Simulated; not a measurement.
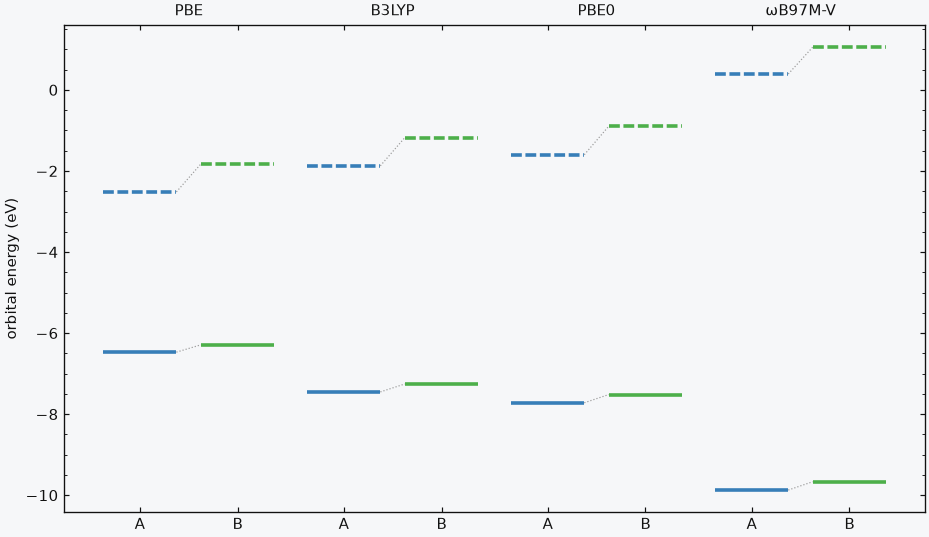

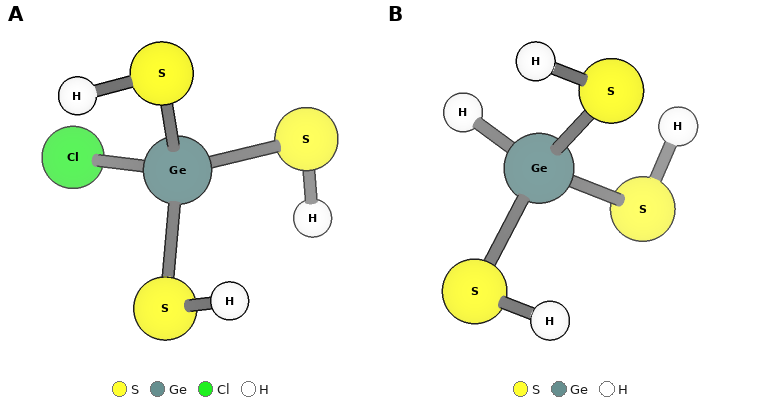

One change: A, GeH₃S₃Cl (SMILES [SH][Ge]([SH])([SH])[Cl]), becomes B, GeH₄S₃ (SMILES [SH][GeH]([SH])[SH]). Cl on Ge is replaced by H. HOMO (solid) and LUMO (dashed) computed in def2-TZVPP at PBE0-D4/def2-TZVP geometries, both minima by their frequencies, gas phase. Empty levels above zero depend strongly on the basis.

> What does the change do to HOMO and LUMO?

PBE: the HOMO rises by 0.18 eV, the LUMO rises by 0.69 eV, and the separation goes from 3.95 to 4.46 eV. B3LYP: the HOMO rises by 0.20 eV, the LUMO rises by 0.70 eV, and the separation goes from 5.58 to 6.08 eV. PBE0: the HOMO rises by 0.20 eV, the LUMO rises by 0.70 eV, and the separation goes from 6.12 to 6.62 eV. ωB97M-V: the HOMO rises by 0.21 eV, the LUMO rises by 0.66 eV, and the separation goes from 10.26 to 10.72 eV.

> Do the functionals agree on the effect?

They agree on the direction for both levels; the HOMO shift lies between 0.18 and 0.21 eV and the LUMO shift between 0.66 and 0.70 eV, while the separations themselves differ by up to 6.3 eV between functionals.
